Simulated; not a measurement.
# Sr3Ca3Pb: one candidate of a structure search, part 3 of 3

The task: take a trial cell of Sr3Ca3Pb to zero force and stress.

DFT PBE, scalar-relativistic, plane waves, PAW. Earlier steps stand in the parts before.

### Step 4. Relaxation on the finer mesh

The end of the coarse run is made exact in the group found at a tolerance of 0.06 Å and reduced to its primitive cell.

The input, input.yaml:

```yaml
crystal:
  lattice:
    - [7.0552510831, 0.0, 0.0]
    - [0.0, 7.0552510831, 0.0]
    - [0.0, 0.0, 7.0552510831]
  atoms:
    - { symbol: Sr, position: [0.5, 0.0, 0.0] }
    - { symbol: Sr, position: [0.0, 0.5, 0.0] }
    - { symbol: Sr, position: [0.0, 0.0, 0.5] }
    - { symbol: Ca, position: [0.0, 0.5, 0.5] }
    - { symbol: Ca, position: [0.5, 0.0, 0.5] }
    - { symbol: Ca, position: [0.5, 0.5, 0.0] }
    - { symbol: Pb, position: [0.0, 0.0, 0.0] }
basis:
  ecutwfc: 420
kpoints:
  mp_grid: { grid: [6, 6, 6] }
hamiltonian:
  xc: pbe
scf:
  occupations: { method: gaussian, width: 0.1 }
output:
  forces: true
  stress: true
  eigenvalues: true
relax:
  adjacent_minimum: "off"
  f_tol: 0.01
  max_steps: 80
  cell: { stress_tol: 0.05 }
```

Launch:

```console
> dft run input.yaml --threads 1 --pin off --max-ram 2048MiB --backend cpu --events-out ev --progress --plain --runs-dir out
```

The log of the run:

```text
Warning: RAYON_NUM_THREADS=1 ignored (pool sized by the plan → 1); use --threads N
Engine: dft, aarch64-unknown-linux-gnu
Pseudopotentials: kind: paw
Pseudopotential: Sr, paw, valence charge 10, recommended cutoff 420 eV (normal), Sr.paw
Pseudopotential: Ca, paw, valence charge 10, recommended cutoff 420 eV (normal), Ca.paw
Pseudopotential: Pb, paw, valence charge 14, recommended cutoff 420 eV (normal), Pb.paw
Functional definition: PBE
  parameter kappa = 0.804
  parameter beta = 0.06672455060314922
  exchange = pbe_x(kappa = kappa, mu = beta*pi^2/3)
  correlation = pbe_c(beta = beta)
Crystal: 7 atoms, lattice volume = 351.186 Å³
Basis set: ecut = 420 eV, 6859 PW (Γ), exchange–correlation on 96×96×96 points (8 copies of the dense FFT grid, shifted against one another)
Bands: 45, of which v1, the nominal top of the filled ones, is band 37 counted from 1 (36 counted from 0)
Symmetry: 48 space group operations
Space group: Pm-3m (ITA 221), of the structure as read, at distance tolerance 7.1e-5 Å
k-points: 20 of 216
Non-local potential: Sr, projectors of the file, l = 0: 3, l = 1: 2, l = 2: 2
Non-local potential: Ca, projectors of the file, l = 0: 3, l = 1: 2, l = 2: 2
Non-local potential: Pb, projectors of the file, l = 0: 2, l = 1: 2, l = 2: 2, l = 3: 2
PAW form: soft (Blöchl's): semilocal exchange-correlation on the pseudo side does not see the compensation charge
PAW one-centre angular grid: Sr, 110 points (default); XC on 64 Gauss nodes
PAW one-centre angular grid: Ca, 110 points (default); XC on 64 Gauss nodes
PAW one-centre angular grid: Pb, 590 points (default); XC on 64 Gauss nodes
Initial density: superposition of atomic densities (neutral atoms: chi_scale 0, normalization atom), corrected by the library's trained network
Initial wavefunctions: pseudopotential atomic-orbital guess
Functional: x = pbe(κ = 0.804, μ = 0.2195149727645171), c = pbe(β = 0.06672455060314922)
SCF iter   1: F=—  HF=-27986.834980 eV  |F-HF|=—  |Δ(HF+E_count)|=         —  Δρ=2.10e-3  dr2=2.43e-2  ethr=1.77e-3  ⟨swp⟩=13.8  Hψ=5190  notcnv=0
preconditioner: auto → Kerker (q_TF=auto, 2.105 Å⁻¹)  [metal: Δε(μ)=0.030 eV  Ē_g=1.879 eV  σ=0.100 eV  W_gap=0.17  n_scr=56 (ndim 8)  ℏωp=7.4 eV  f_vac=0.000  D(μ)=9.39/eV (n_scr^D=80)]
SCF iter   2: F=—  HF=-27986.847538 eV  |F-HF|=—  |Δ(HF+E_count)|=   1.26e-2  Δρ=1.29e-3  dr2=9.70e-3  ethr=3.28e-5  ⟨swp⟩=3.3  Hψ=1642  notcnv=0  defer=5
SCF iter   3: F=—  HF=-27986.848550 eV  |F-HF|=—  |Δ(HF+E_count)|=   1.01e-3  Δρ=4.03e-4  dr2=1.52e-3  ethr=1.31e-5  ⟨swp⟩=2.0  Hψ=992  notcnv=0  defer=5
SCF iter   4: F=—  HF=-27986.848514 eV  |F-HF|=—  |Δ(HF+E_count)|=   3.62e-5  Δρ=1.72e-4  dr2=2.22e-4  ethr=2.05e-6  ⟨swp⟩=2.1  Hψ=1060  notcnv=0  defer=5
SCF iter   5: F=—  HF=-27986.848503 eV  |F-HF|=—  |Δ(HF+E_count)|=   1.10e-5  Δρ=4.19e-5  dr2=1.07e-5  ethr=3.00e-7  ⟨swp⟩=2.4  Hψ=1125  notcnv=0  defer=5
SCF iter   6: F=—  HF=-27986.848678 eV  |F-HF|=—  |Δ(HF+E_count)|=   1.75e-4  Δρ=1.39e-5  dr2=1.25e-6  ethr=1.45e-8  ⟨swp⟩=2.4  Hψ=1572  notcnv=0  defer=8
SCF iter   7: F=—  HF=-27986.848679 eV  |F-HF|=—  |Δ(HF+E_count)|=   5.37e-7  Δρ=5.39e-6  dr2=3.70e-7  ethr=1.69e-9  ⟨swp⟩=2.2  Hψ=1267  notcnv=0  defer=8
SCF iter   8: F=-27986.848679 eV  HF=-27986.848679 eV  |F-HF|=2.91e-8  |Δ(HF+E_count)|=   1.45e-8  Δρ=2.59e-6  dr2=7.88e-8  ethr=1.35e-10  ⟨swp⟩=11.5  Hψ=4727  notcnv=0
SCF 1 converged in 8 iterations: F = -27986.848679 eV  dr2 = 7.88e-8
relax step   1: F+E_penalty+E_count = -27986.84867878 eV  Δ(F+E_penalty+E_count) = +0.000e0 eV  max|allowed force component| = 4.322e-29 eV/Å  Δτ_max = 0.0000 Å  P = +0.219 GPa  Ω = 351.186 Å³  (8 SCF iters, dr2 threshold 1.00e-7 eV, accepted)
Crystal: 7 atoms, lattice volume = 354.138 Å³
Basis set: ecut = 420 eV, 6931 PW (Γ), exchange–correlation on 96×96×96 points (8 copies of the dense FFT grid, shifted against one another)
Initial density: handed on by an earlier stage of this run
Initial wavefunctions: those handed on with the density
iter 1 solved again at ethr=1.35e-6 eV; its pass at ethr=3.10e-3 eV (dr2=1.00e-3 eV) is discarded
SCF iter   1: F=—  HF=-27986.851945 eV  |F-HF|=—  |Δ(HF+E_count)|=         —  Δρ=2.94e-4  dr2=1.59e-3  ethr=1.35e-6  ⟨swp⟩=3.0  Hψ=4612  notcnv=0
eigensolver tolerance schedule calibrated: the retry pair's looser diagonalisation under-reported the residual by θ = 0.37 (0.11/decade); ethr = c·dr2/N_el runs at the constant in force after the calibration composes with the one it found (an armed cap, an earlier calibration), c = 8.3e-2
preconditioner: auto → Kerker (q_TF=auto, 2.102 Å⁻¹)  [metal: Δε(μ)=0.020 eV  Ē_g=1.870 eV  σ=0.100 eV  W_gap=0.11  n_scr=56 (ndim 8)  ℏωp=7.4 eV  f_vac=0.004  D(μ)=9.70/eV (n_scr^D=80)]
SCF iter   2: F=—  HF=-27986.851689 eV  |F-HF|=—  |Δ(HF+E_count)|=   2.56e-4  Δρ=1.49e-4  dr2=3.51e-4  ethr=1.35e-6  ⟨swp⟩=2.0  Hψ=1029  notcnv=0
SCF iter   3: F=—  HF=-27986.851629 eV  |F-HF|=—  |Δ(HF+E_count)|=   5.96e-5  Δρ=3.57e-5  dr2=5.15e-6  ethr=3.91e-7  ⟨swp⟩=2.4  Hψ=1077  notcnv=0
SCF iter   4: F=—  HF=-27986.851795 eV  |F-HF|=—  |Δ(HF+E_count)|=   1.66e-4  Δρ=1.21e-5  dr2=1.01e-6  ethr=5.74e-9  ⟨swp⟩=2.7  Hψ=1122  notcnv=0
SCF iter   5: F=-27986.851796 eV  HF=-27986.851796 eV  |F-HF|=1.76e-8  |Δ(HF+E_count)|=   1.01e-7  Δρ=3.21e-6  dr2=6.45e-8  ethr=1.33e-10  ⟨swp⟩=5.7  Hψ=4618  notcnv=0
SCF 2 converged in 5 iterations: F = -27986.851796 eV  dr2 = 6.45e-8
relax step   2: F+E_penalty+E_count = -27986.85179561 eV  Δ(F+E_penalty+E_count) = -3.117e-3 eV  max|allowed force component| = 1.257e-29 eV/Å  Δτ_max = 0.0000 Å  P = +0.131 GPa  Ω = 354.138 Å³  energy of the carried Pulay correction = -9.651e-5 eV  (5 SCF iters, dr2 threshold 1.19e-7 eV, accepted)
Crystal: 7 atoms, lattice volume = 358.633 Å³
Basis set: ecut = 420 eV, 6979 PW (Γ), exchange–correlation on 96×96×96 points (8 copies of the dense FFT grid, shifted against one another)
iter 1 solved again at ethr=3.14e-6 eV; its pass at ethr=3.10e-3 eV (dr2=2.32e-3 eV) is discarded
SCF iter   1: F=—  HF=-27986.854123 eV  |F-HF|=—  |Δ(HF+E_count)|=         —  Δρ=4.43e-4  dr2=3.67e-3  ethr=3.14e-6  ⟨swp⟩=3.0  Hψ=4627  notcnv=0
eigensolver tolerance schedule calibrated: the retry pair's looser diagonalisation under-reported the residual by θ = 0.37 (0.12/decade); ethr = c·dr2/N_el runs at the constant in force after the calibration composes with the one it found (an armed cap, an earlier calibration), c = 6.7e-2
preconditioner: auto → Kerker (q_TF=auto, 2.097 Å⁻¹)  [metal: Δε(μ)=0.022 eV  Ē_g=1.863 eV  σ=0.100 eV  W_gap=0.12  n_scr=56 (ndim 8)  ℏωp=7.3 eV  f_vac=0.004  D(μ)=10.07/eV (n_scr^D=80)]
SCF iter   2: F=—  HF=-27986.853509 eV  |F-HF|=—  |Δ(HF+E_count)|=   6.15e-4  Δρ=2.27e-4  dr2=8.27e-4  ethr=3.14e-6  ⟨swp⟩=2.0  Hψ=1025  notcnv=0
SCF iter   3: F=—  HF=-27986.853371 eV  |F-HF|=—  |Δ(HF+E_count)|=   1.38e-4  Δρ=5.71e-5  dr2=1.48e-5  ethr=7.43e-7  ⟨swp⟩=2.5  Hψ=1188  notcnv=0
SCF iter   4: F=—  HF=-27986.853546 eV  |F-HF|=—  |Δ(HF+E_count)|=   1.76e-4  Δρ=1.64e-5  dr2=1.81e-6  ethr=1.33e-8  ⟨swp⟩=2.6  Hψ=1115  notcnv=0
SCF iter   5: F=—  HF=-27986.853547 eV  |F-HF|=—  |Δ(HF+E_count)|=   4.06e-7  Δρ=4.30e-6  dr2=1.51e-7  ethr=1.63e-9  ⟨swp⟩=3.0  Hψ=1632  notcnv=0
SCF iter   6: F=-27986.853547 eV  HF=-27986.853547 eV  |F-HF|=9.03e-9  |Δ(HF+E_count)|=   7.41e-8  Δρ=1.49e-6  dr2=2.18e-8  ethr=3.85e-11  ⟨swp⟩=8.6  Hψ=3910  notcnv=0
SCF 3 converged in 6 iterations: F = -27986.853547 eV  dr2 = 2.18e-8
relax step   3: F+E_penalty+E_count = -27986.85354688 eV  Δ(F+E_penalty+E_count) = -1.751e-3 eV  max|allowed force component| = 9.356e-29 eV/Å  Δτ_max = 0.0000 Å  P = +0.006 GPa  Ω = 358.633 Å³  energy of the carried Pulay correction = -2.419e-4 eV  (6 SCF iters, dr2 threshold 4.28e-8 eV, accepted)
Initial wavefunctions: pseudopotential atomic-orbital guess (no wavefunctions were taken with the density)
iter 1 solved again at ethr=2.12e-6 eV; its pass at ethr=3.10e-3 eV (dr2=1.57e-3 eV) is discarded
SCF iter   1: F=—  HF=-27986.853645 eV  |F-HF|=—  |Δ(HF+E_count)|=         —  Δρ=1.92e-5  dr2=2.03e-7  ethr=2.12e-6  ⟨swp⟩=5.3  Hψ=7750  notcnv=0
eigensolver tolerance schedule: the retry pair's looser diagonalisation over-reported the residual by 7735.26 of it (diagonalisation noise at an unbounded share of the residual, at the tolerance the schedule requests for it); recorded, not acted on — ethr = c·dr2/N_el stays at c = 1.0e-1
preconditioner: auto → Kerker (q_TF=auto, 2.097 Å⁻¹)  [metal: Δε(μ)=0.023 eV  Ē_g=1.856 eV  σ=0.100 eV  W_gap=0.13  n_scr=56 (ndim 8)  ℏωp=7.3 eV  f_vac=0.004  D(μ)=10.05/eV (n_scr^D=80)]
SCF iter   2: F=—  HF=-27986.853796 eV  |F-HF|=—  |Δ(HF+E_count)|=   1.51e-4  Δρ=9.12e-6  dr2=5.27e-8  ethr=2.75e-10  ⟨swp⟩=4.0  Hψ=2746  notcnv=0
SCF iter   3: F=—  HF=-27986.853797 eV  |F-HF|=—  |Δ(HF+E_count)|=   7.72e-7  Δρ=1.71e-6  dr2=8.49e-9  ethr=7.12e-11  ⟨swp⟩=2.0  Hψ=1629  notcnv=0
SCF iter   4: F=—  HF=-27986.853797 eV  |F-HF|=—  |Δ(HF+E_count)|=   1.78e-8  Δρ=5.38e-7  dr2=3.66e-9  ethr=1.15e-11  ⟨swp⟩=2.0  Hψ=1002  notcnv=0
SCF iter   5: F=—  HF=-27986.853797 eV  |F-HF|=—  |Δ(HF+E_count)|=   1.09e-9  Δρ=2.88e-7  dr2=8.40e-10  ethr=4.94e-12  ⟨swp⟩=2.0  Hψ=1032  notcnv=0
SCF iter   6: F=-27986.853797 eV  HF=-27986.853797 eV  |F-HF|=3.64e-11  |Δ(HF+E_count)|=  3.57e-10  Δρ=1.43e-7  dr2=5.51e-11  ethr=1.00e-12  ⟨swp⟩=5.5  Hψ=3654  notcnv=0
SCF 4 converged in 6 iterations: F = -27986.853797 eV  dr2 = 5.51e-11
relax step   4: F+E_penalty+E_count = -27986.85379674 eV  Δ(F+E_penalty+E_count) = -2.499e-4 eV  max|allowed force component| = 9.803e-29 eV/Å  Δτ_max = 0.0000 Å  P = +0.006 GPa  Ω = 358.633 Å³  stress off target by 6.11e-3 GPa  SCF on the basis re-selected at this cell (its energy is not comparable with the rows above)  (6 SCF iters)
basis re-selected at this cell: Δ(F+E_penalty+E_count) = -2.499e-4 eV, ΔP = +0.000 GPa vs the last step (what re-selecting the basis moved, of the pressure what is left beyond the Pulay correction that the steps carried, after the strain that the cell walked since its last selection, with what the two solves' SCF thresholds leave and, on support functions, any second-order correction that the steps lacked; it is no measure of the basis error at this ecutwfc). This SCF's stress stands 6.11e-3 GPa from its target on what of the cell is left free (relax.cell.stress_tol is 5.00e-2 GPa) and its largest allowed force component is 9.80e-29 eV/Å (relax.f_tol is 1.00e-2 eV/Å): within both
SCF converged after 6 iterations
Free energy (F): -27986.853797 eV
Harris-Foulkes:  -27986.853797 eV  (|F-HF|=3.64e-11)
Internal energy: -27986.803539 eV  (E = F + TS)
E sigma→0 (E₀):  -27986.828668 eV
Entropy (-TS):   -0.050258 eV (-7.180 meV/atom)
Fermi energy:    4.560829 eV
--- Per-component energies (eV) ---
  E_band       = -1092.062714
  E_kinetic    = 1842.434270
  E_local      = -6870.224346  (includes V_loc(G=0)·N_el)
  E_nonlocal   = 1147.607622
  E_hartree    = 2279.428633
  E_xc         = -1140.766025
  E_vxc        = -1116.876935  (∫ρ·V_xc dr)
  E_paw        = -21066.419096  (= ΣΔE_a)
  E_vpaw       = -653.861009  (= ΣTr[D̂ρ^β])
  E_aug_tail   = 0.000027  (compensation charges beyond the density's cutoff)
  E_ewald      = -4178.864624
  E_smearing   = -0.050258  (= −TS)
  E_closure    = -0.000000  (closes the sum)
  Σ components = -27986.853797   (vs F -27986.853797, Δ=0.00e0)
--- Forces (eV/Å), atoms counted from 1 ---
  atom   1  Sr     0.00000000    -0.00000000    -0.00000000
  atom   2  Sr    -0.00000000     0.00000000    -0.00000000
  atom   3  Sr     0.00000000     0.00000000    -0.00000000
  atom   4  Ca     0.00000000    -0.00000000    -0.00000000
  atom   5  Ca     0.00000000    -0.00000000    -0.00000000
  atom   6  Ca     0.00000000     0.00000000     0.00000000
  atom   7  Pb     0.00000000    -0.00000000     0.00000000
  max |Σ_I F_I| component: 1.97e-28 eV/Å
--- Stress (GPa, compression-positive) ---
        0.006112       0.000000       0.000000
        0.000000       0.006112       0.000000
        0.000000       0.000000       0.006112
  P = ⅓ Tr σ = 0.0061 GPa (0.061 kbar)
--- Band table (eV; the first three rows and the last of 20) ---
  k-point 0: bands = ["-38.2387", "-38.2384", "-38.2384", "-31.7974", "-31.7962", "-31.7962", "-19.2509", "-19.2509", "-19.2509", "-19.2501", "-19.2501", "-19.2501", "-19.1618", "-19.1618", "-19.1618", "-13.8677", "-13.8677", "-13.8677", "-13.8637", "-13.8637", "-13.8637", "-13.7093", "-13.7093", "-13.7093", "-11.8633", "-11.8633", "-11.8211", "-11.8211", "-11.8211", "-3.4471", "1.6834", "3.4713", "3.4713", "3.7324", "3.7324", "3.7324", "4.4717", "4.4717", "4.4717", "5.0856", "5.0856", "5.3770", "5.4714", "5.4714", "5.4714"]
  k-point 1: bands = ["-38.2387", "-38.2384", "-38.2384", "-31.7974", "-31.7963", "-31.7962", "-19.2508", "-19.2508", "-19.2502", "-19.2502", "-19.2501", "-19.2494", "-19.1618", "-19.1618", "-19.1618", "-13.8696", "-13.8674", "-13.8674", "-13.8659", "-13.8640", "-13.8640", "-13.7132", "-13.7094", "-13.7094", "-11.8633", "-11.8586", "-11.8211", "-11.8209", "-11.8209", "-3.4259", "1.7287", "3.0282", "3.5984", "3.7040", "3.7040", "4.1426", "4.4913", "4.4913", "4.5231", "5.0409", "5.1264", "5.2233", "5.3834", "5.5461", "5.5518"]
  k-point 2: bands = ["-38.2386", "-38.2384", "-38.2383", "-31.7972", "-31.7965", "-31.7963", "-19.2506", "-19.2506", "-19.2503", "-19.2503", "-19.2486", "-19.2479", "-19.1619", "-19.1618", "-19.1618", "-13.8735", "-13.8701", "-13.8667", "-13.8667", "-13.8647", "-13.8647", "-13.7211", "-13.7097", "-13.7097", "-11.8633", "-11.8493", "-11.8211", "-11.8204", "-11.8204", "-3.3822", "1.8115", "2.6465", "3.6530", "3.6530", "3.9458", "4.3282", "4.5229", "4.5229", "4.6702", "4.8654", "5.0057", "5.1664", "5.2967", "5.6420", "5.7769"]
  k-point 19: bands = ["-38.2384", "-38.2384", "-38.2384", "-31.7968", "-31.7968", "-31.7968", "-19.2491", "-19.2491", "-19.2491", "-19.2460", "-19.2460", "-19.2460", "-19.1656", "-19.1600", "-19.1600", "-13.8850", "-13.8850", "-13.8850", "-13.8638", "-13.8638", "-13.8638", "-13.7416", "-13.7172", "-13.7172", "-11.8351", "-11.8351", "-11.8194", "-11.8194", "-11.8194", "-3.1900", "2.6227", "2.6227", "2.6227", "3.4982", "3.4982", "3.4982", "3.8825", "5.2963", "5.3536", "5.3536", "5.3536", "5.9557", "5.9557", "5.9557", "5.9990"]
--- Relaxed structure (3 steps of the walk, 3 accepted, 1 SCFs on fresh bases) ---
  F+E_penalty+E_count = -27986.85379674 eV   max|allowed force component| = 9.803e-29 eV/Å   (the final SCF, on the basis selected at the relaxed cell)
  cell:  # Å, volume = 358.6332 Å³
    - [7.104772314440535, 3.330253862169595e-34, -2.5679065925163143e-34]
    - [-1.8055593228630334e-34, 7.104772314440535, 1.2839532962581572e-34]
    - [-2.5679065925163143e-34, 1.2839532962581572e-34, 7.104772314440535]
  atoms:
    - { symbol: Sr, position: [0.49999999999999994, 3.338600919600872e-37, 1.2694300216170435e-39] }
    - { symbol: Sr, position: [-7.489637039820205e-37, 0.49999999999999994, -5.204663025731974e-38] }
    - { symbol: Sr, position: [-1.9396890511412095e-36, -2.703885915287623e-37, 0.49999999999999994] }
    - { symbol: Ca, position: [2.6404144151636474e-37, 0.49999999999999994, 0.49999999999999994] }
    - { symbol: Ca, position: [0.49999999999999994, -2.526165716316369e-37, 0.49999999999999994] }
    - { symbol: Ca, position: [0.49999999999999994, 0.49999999999999994, 1.9041449960115515e-38] }
    - { symbol: Pb, position: [1.5436268899983707e-36, 7.070725141215945e-37, 1.256735706834995e-37] }
```

It took 81 s on 1 thread of Arm Neoverse V1, shared host; peak memory 0.63 GiB.

Relaxation path:

```
step  energy from step 1 (eV/cell)  largest force component (eV/Å)  pressure (GPa)  volume (Å³)
   1                        0.0000                          0.0000            0.22       351.19
   2                       -0.0031                          0.0000            0.13       354.14
   3                       -0.0049                          0.0000            0.01       358.63
   4                       -0.0051                          0.0000            0.01       358.63
```

Step 1 is the start. Step 4 repeats the geometry before it on a plane-wave basis chosen anew for that cell, so its energy need not be comparable with the rows above.

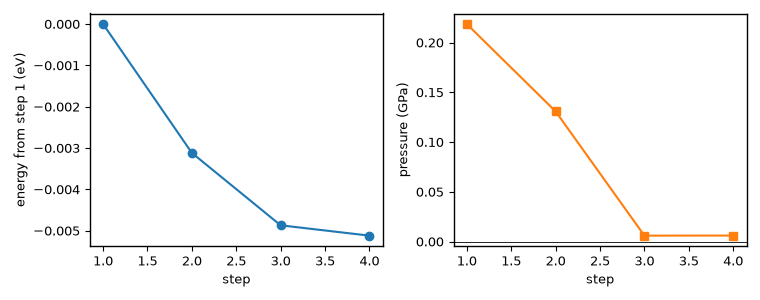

Energy and pressure along the relaxation.

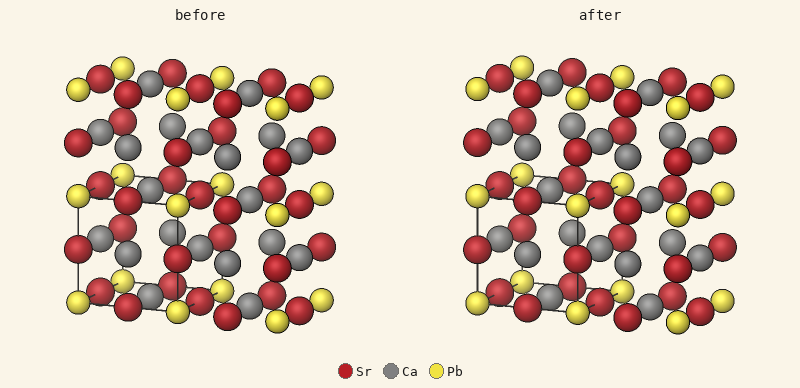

Before and after, at one scale. The change is too small to see at this scale.

|  | before | after | change |
| --- | --- | --- | --- |
| a (Å) | 7.055 | 7.105 | +0.7 % |
| b (Å) | 7.055 | 7.105 | +0.7 % |
| c (Å) | 7.055 | 7.105 | +0.7 % |
| volume (Å³/atom) | 50.17 | 51.23 | +2.1 % |
| shortest distance (Å) | 3.528 | 3.552 | +0.7 % |
| space group (0.01 Å) | Pm-3m | Pm-3m | same |

The run keeps the 48 symmetry operations of the start, so it could not have lowered the symmetry.

### Step 5. Variant: mp_grid.grid [2, 2, 2]

The input, input.yaml:

```yaml
crystal:
  lattice:
    - [7.1047723144, 0.0, 0.0]
    - [0.0, 7.1047723144, 0.0]
    - [0.0, 0.0, 7.1047723144]
  atoms:
    - { symbol: Sr, position: [0.5, 0.0, 0.0] }
    - { symbol: Sr, position: [0.0, 0.5, 0.0] }
    - { symbol: Sr, position: [0.0, 0.0, 0.5] }
    - { symbol: Ca, position: [0.0, 0.5, 0.5] }
    - { symbol: Ca, position: [0.5, 0.0, 0.5] }
    - { symbol: Ca, position: [0.5, 0.5, 0.0] }
    - { symbol: Pb, position: [0.0, 0.0, 0.0] }
basis:
  ecutwfc: 420
kpoints:
  mp_grid: { grid: [2, 2, 2] }
hamiltonian:
  xc: pbe
scf:
  occupations: { method: gaussian, width: 0.1 }
output:
  forces: true
  eigenvalues: true
  stress: true
```

Launch:

```console
> dft run input.yaml --threads 1 --pin off --max-ram 2048MiB --backend cpu --events-out ev --progress --plain --runs-dir out
```

The log of the run (excerpt; [...] marks lines left out):

```text
Warning: RAYON_NUM_THREADS=1 ignored (pool sized by the plan → 1); use --threads N
[...]
Pseudopotentials: kind: paw
Pseudopotential: Sr, paw, valence charge 10, recommended cutoff 420 eV (normal), Sr.paw
Pseudopotential: Ca, paw, valence charge 10, recommended cutoff 420 eV (normal), Ca.paw
Pseudopotential: Pb, paw, valence charge 14, recommended cutoff 420 eV (normal), Pb.paw
Functional definition: PBE
[...]
Crystal: 7 atoms, lattice volume = 358.633 Å³
[...]
  atom   3  Sr    -0.00000000     0.00000000     0.00000000
  atom   4  Ca    -0.00000000     0.00000000    -0.00000000
  atom   5  Ca    -0.00000000    -0.00000000     0.00000000
  atom   6  Ca    -0.00000000    -0.00000000    -0.00000000
  atom   7  Pb    -0.00000000    -0.00000000     0.00000000
[...]
--- Stress (GPa, compression-positive) ---
        0.487338       0.000000       0.000000
        0.000000       0.487338       0.000000
        0.000000       0.000000       0.487338
  P = ⅓ Tr σ = 0.4873 GPa (4.873 kbar)
--- Band table (eV) ---
[...]
```

Run time: 4 s. Hardware: 1 thread of Arm Neoverse V1, shared host; peak memory 0.48 GiB.

```tsv
run	ending	energy change	pressure (GPa)	gap (eV)	force (eV/Å)	cycles	time
step 4	converged	0	0.0	0.00	0.00	-	81 s
variant	converged	+37.8 meV/atom	0.5	0.00	0.00	9	4 s
```

Changing the k-point mesh moves the energy by +37.8 meV/atom, and the pressure goes from 0.0 to 0.5 GPa. The energy is not variational in the mesh, so the sign tells nothing. The variant is not converged in its settings.

### Step 6. Results

The summary covers parts 1 to 3. Changes of volume or cell count from the first structure of part 1.

| quantity | value |
| --- | --- |
| symmetry at the end (tolerance 0.05 Å) | space group Pm-3m (No. 221) |
| conventional cell | a = 7.105 Å, b = 7.105 Å, c = 7.105 Å, α = 90.00°, β = 90.00°, γ = 90.00° |
| volume | 51.23 Å³/atom |
| energy over the elements | +0.40 eV/atom |
| gap on the mesh | none (metal) |

In words: The space group Pm-3m (No. 221) is kept, and the volume per atom grows by 79.4 % from the first guess. With a positive formation energy it can't be a ground state. No finished test with a distortion of lower symmetry is shown, so the end may be a saddle point. The runs treat Pb without spin-orbit coupling.
